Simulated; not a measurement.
**C3H3O (charge −1): density, localisation and related maps**

The calculation's input:

```
crystal:
  periodic: [false, false, false]
  atoms:
    - {symbol: C, position_ang: [-0.676564, 1.098238, -0.055141]}
    - {symbol: C, position_ang: [0.058669, 0.063105, -0.412434]}
    - {symbol: C, position_ang: [0.662010, -1.097346, -0.005529]}
    - {symbol: O, position_ang: [0.278258, -2.292555, -0.076829]}
    - {symbol: H, position_ang: [-0.923846, 1.914163, -0.742461]}
    - {symbol: H, position_ang: [-1.111669, 1.215660, 0.949509]}
    - {symbol: H, position_ang: [1.713143, -0.901267, 0.342885]}
basis:
  gaussian: {orbitals: "def2-TZVPPD.json"}
total_charge: -1
hamiltonian: {xc: pbe0, dispersion: d4}
output: {orbitals: {seedname: orbitals}}
```

Launched as:

```sh
dft run in.yaml --threads 2 --pin off --events-out ev --progress --plain --max-ram 4352MiB
```

Geometry: PBE0-D4/def2-TZVPD.

The calculation used an electronic-structure code, RKS PBE0-D4/def2-TZVPPD.

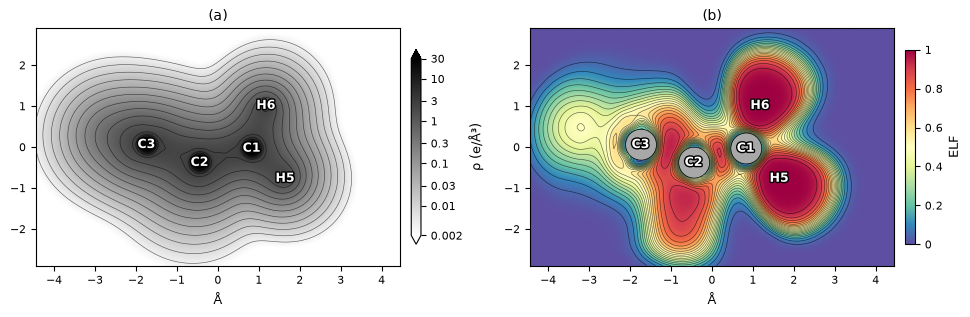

Figure 1. (a) electron density; (b) electron localisation function on the plane of atoms C2, C1 and H5. Grey discs cover the atomic cores in the ELF map.

Question: What do the fields say about this system?

Answer: Atoms in the plane: C and H. C–C (1.32 Å): ρ at the midpoint is about 2.3 e/Å³; the ELF peaks at about 0.90 between the atoms (a multiple bond). C–H (1.10 Å): ρ at the midpoint is about 1.9 e/Å³; the ELF climbs to about 1 towards the hydrogen, as it does in any bond to H: an ordinary covalent bond to hydrogen. C–C (1.37 Å): ρ at the midpoint is about 2.2 e/Å³; the ELF peaks at about 0.95 between the atoms: a covalent bond.

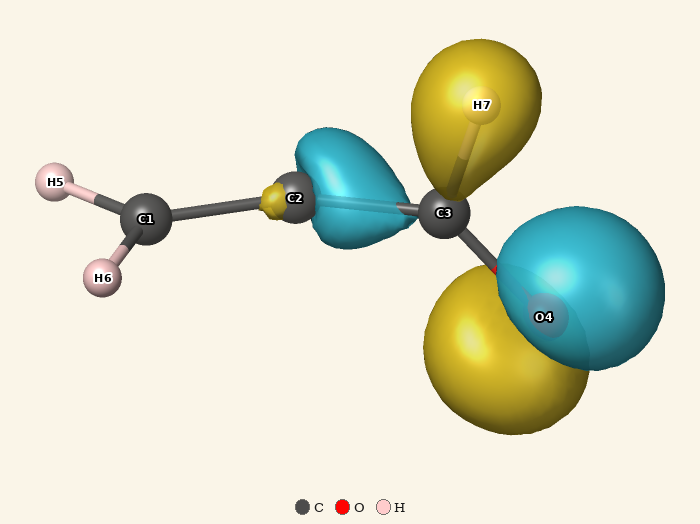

Figure 2. The HOMO−1 at ±0.2 Å⁻³ᐟ² (yellow and cyan are the two phases), seen across its widest extent.

Question: Describe this orbital and give its energy.

Answer: Its weight (Hirshfeld) is mainly on O4 (about 70 %), C3 (about 15 %), H7 (about 10 %) and C2 (about 10 %); largely a lone pair of O4. Its energy is −1.31 eV.

Time and hardware: the PBE0-D4/def2-TZVPPD run behind this (7 atoms in its input) took 2.5 s of wall time on 2 threads of Arm Neoverse V1. The host was shared, so the time is rough. The program was a development build.
